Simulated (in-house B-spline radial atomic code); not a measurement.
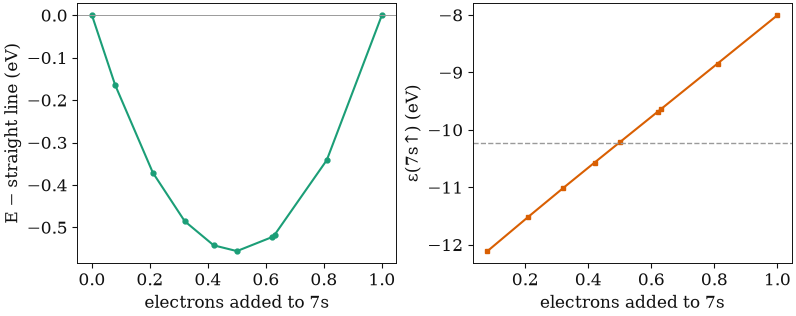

The occupation of the 7s shell is varied from Ra²⁺ ([Rn]) to Ra⁺ ([Rn] 7s1 (high spin)), with spherical fractional occupations. The plot shows the total energy less the straight line between the end points, and the eigenvalue of 7s↑ (the dashed line is minus the energy to take the whole electron out). The values are computed.

### Was this Hartree-Fock or a semilocal functional, and how does the plot tell?

It was a semilocal functional (LDA, GGA or meta-GGA): scalar-relativistic (spin-free one-electron X2C) PBEsol, spin-polarised, spherical fractional occupations, Fermi nucleus, basis-set limit, computed with an in-house B-spline radial code. The curve is convex (below the straight line), with the largest deviation among the points computed, −0.56 eV, at 0.5. The end points differ by 10.2 eV, the energy to take the electron out. The eigenvalue, which is the slope of the energy (Janak's theorem), moves from −12.1 eV at 0.08 to −8.00 eV at 1; for a straight line it would stay constant, and a parabola would sag by an eighth of this change, scaled to a whole electron, 0.56 eV. Convexity is the delocalisation error: fractional charges are too low in energy. For an s shell Hartree-Fock would as a rule bend the other way.

Timing: 10 timed runs behind this took 0.16 to 0.26 s of wall time each (median 0.17 s), on one thread (processor not recorded).
